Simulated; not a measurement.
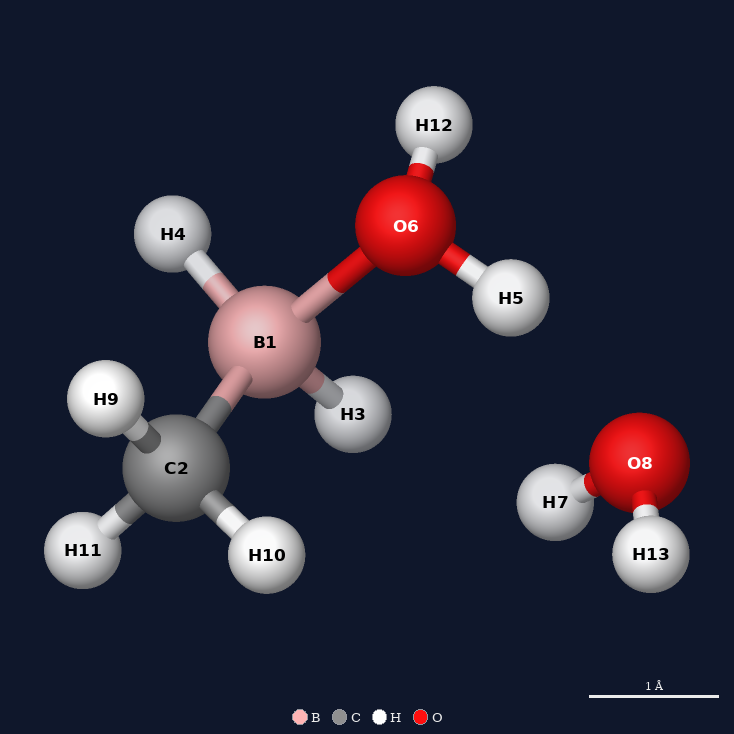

Atoms carry their numbers in the input. The computed structure is the end point of a PBE0-D4/def2-TZVP optimisation.

Describe the coordination of atom 2.

Answer. C2 has 4 neighbours (B1 at 1.59, H9 at 1.09, H10 at 1.10, H11 at 1.10 Å); the arrangement is tetrahedral.

What is the geometry at O8?

Answer. O8 has 2 neighbours (H7 at 0.97, H13 at 0.96 Å); the arrangement is bent.

Describe the coordination of atom 1.

Answer. B1 has 4 neighbours (C2 at 1.59, H3 at 1.23, H4 at 1.21, O6 at 1.66 Å); the arrangement is tetrahedral.

What is the geometry at O6?

Answer. O6 has 3 neighbours (B1 at 1.66, H5 at 0.99, H12 at 0.96 Å); the arrangement is trigonal pyramidal.

The PBE0-D4/def2-TZVP run behind this (13 atoms in its input) took 35 s of wall time on 4 threads (processor not recorded). The program was a development build.
